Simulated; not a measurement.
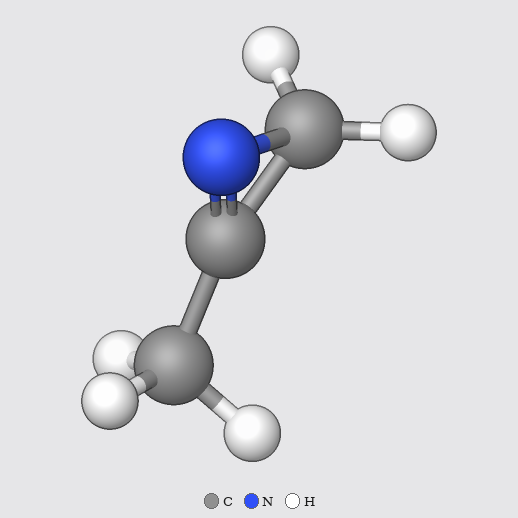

(Drawn from a calculation with the program.)

A ball-and-stick model of a molecule. Double and triple bonds are drawn as two and three sticks.

Count the atoms of each element.

Answer. C3H5N, 9 atoms: 3 carbon, 5 hydrogen and 1 nitrogen.

Name some functional groups or characteristic bonds that it holds.

Answer. Among them: imine.

Give the symmetry (Schoenflies symbol).

Answer. Cs.

Count the bonded pairs by element.

Answer. 5 C–H, 2 C–C, 2 C–N.

Run time: the PBE0-D4/def2-TZVP relaxation behind this (9 atoms in its input) took 23 s (wall time) on 2 threads of Arm Neoverse V1. The host was shared, and the program was a development build.
